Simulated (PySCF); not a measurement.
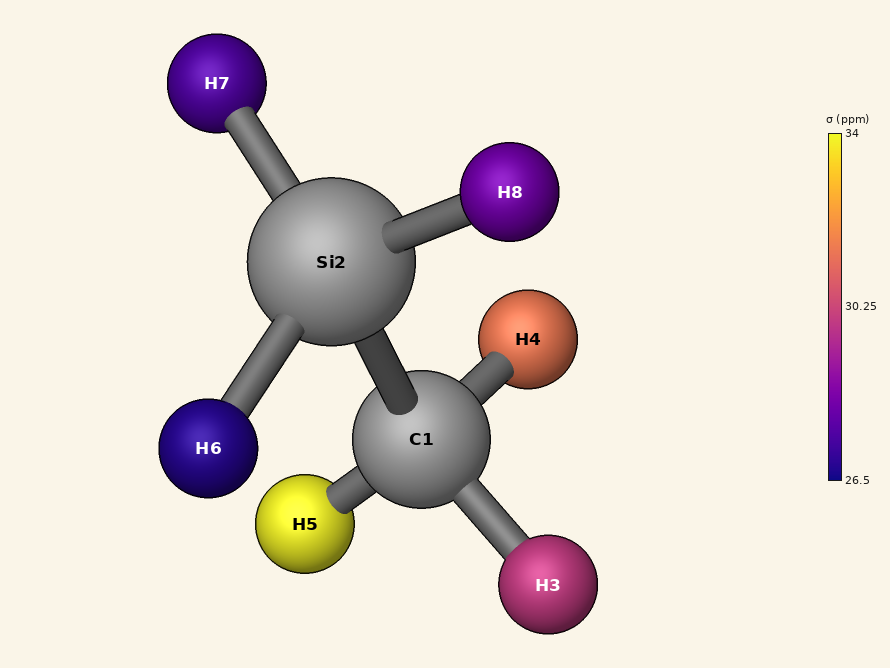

Atoms are coloured by their isotropic NMR shieldings (H only, the others grey). Geometry: a frame of a GFN2-xTB molecular-dynamics simulation, not a minimum. Method: GIAO PBE0/pcSseg-1 NMR shielding, non-relativistic, gas phase (PySCF 2.14.0).

Q: Which H atom is the most shielded (lowest chemical shift)?

A: H5 (33.86 ppm).

Q: Which H atom is the least shielded (highest chemical shift)?

A: H6 (26.81 ppm).

Q: How wide is the range of H shifts?

A: 7.05 ppm.

Give the isotropic NMR shieldings of the H atoms atom by atom.

```json
{"atom": "H3", "σ (ppm)": "29.99"}
{"atom": "H4", "σ (ppm)": "31.50"}
{"atom": "H5", "σ (ppm)": "33.86"}
{"atom": "H6", "σ (ppm)": "26.81"}
{"atom": "H7", "σ (ppm)": "27.52"}
{"atom": "H8", "σ (ppm)": "28.13"}
```

The PBE0/pcSseg-1 NMR shielding run behind this (8 atoms in its input) took 6.8 s of wall time on one thread (processor not recorded).
